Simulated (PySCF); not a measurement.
# CH$_{3}$AsS$_{2}$, SMILES `[AsH3].S=C=S`: electronic structure

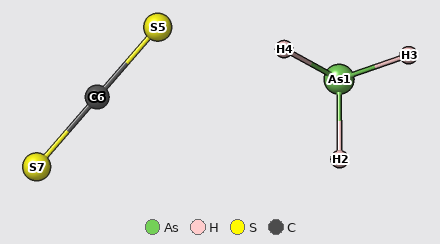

The molecule, with its atoms numbered as below.

Cartesian coordinates (Å):

```
As1      2.2153   -0.2072   -0.0558
H2       2.2254   -1.6942    0.1130
H3       3.6500   -0.1709    0.3690
H4       1.8082   -0.0622    1.3772
S5      -0.9820    1.2767   -0.0016
C6      -2.1260    0.2307   -0.0004
S7      -3.2700   -0.8153    0.0007
```

Part 1: Bonding charge

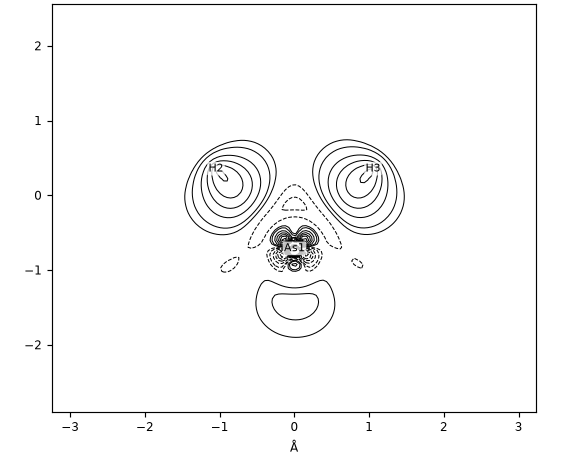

Deformation density (molecule less spherical, spin-averaged free atoms) in the plane of As1, H2 and H3; contours at ±0.05 to ±0.8 e/Å³; solid lines: gain, dashed lines: loss.

Level of theory: HF/def2-TZVP (PySCF), at an unrelaxed start geometry of a pair search.

**Describe the bonding that the map shows.**

As1–H2: +0.26 e/Å³ at the bond critical point (bond length 1.50 Å, Mayer order 1.0). As1–H3: +0.26 e/Å³ at the bond critical point (bond length 1.50 Å, Mayer order 1.0). In all, 1.6 electrons gather in the regions of gain relative to the promolecule.

**Where do the Hirshfeld charges lie?**

The highest Hirshfeld charge is on As1 (+0.09 e), the lowest on H3 (−0.04 e).

Part 2: Bond critical points

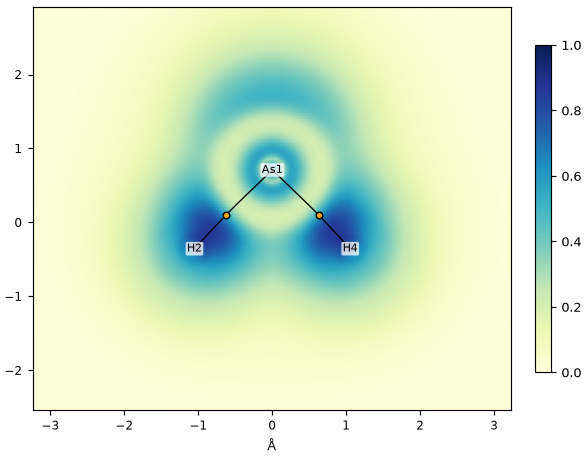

Localised orbital locator (LOL) in the plane of As1, H2 and H4, with bond paths and bond critical points (dots).

**Rank the bonds in the plane by LOL at their critical points.**

As1–H4: about 0.56; As1–H2: about 0.56. Values above 0.5 mark slow, localised electrons, as in shared pairs; low values at a critical point mark a polar or closed-shell contact whose critical point lies between the shells.

**Where along As1–H2 does the critical point lie?**

0.87 Å from As1 and 0.63 Å from H2.

Part 3: Local ionisation energy

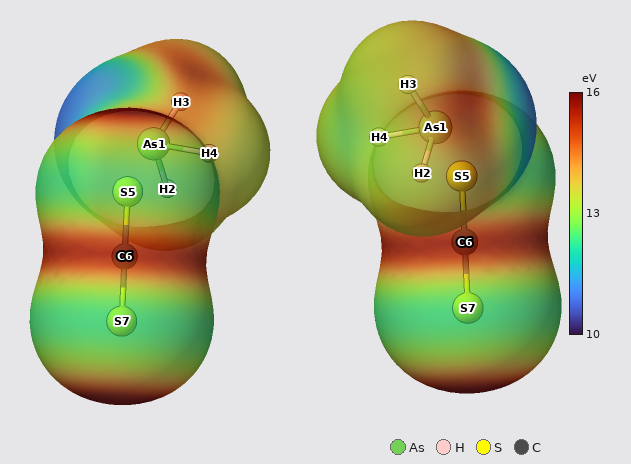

Average local ionisation energy on the surface of electron density 0.001 a.u. (back view left, front view right).

**Locate the minima of the map.**

The lowest value is 11.0 eV, 2.4 Å from As1. Further minima include 12.4 eV, 2.2 Å from S7. For comparison, the highest occupied orbital lies at −9.9 eV.

The PySCF run behind this (7 atoms in its input) took 5.8 s (wall time) on one thread of Intel Xeon at 2.7 GHz. The host was shared with other jobs.
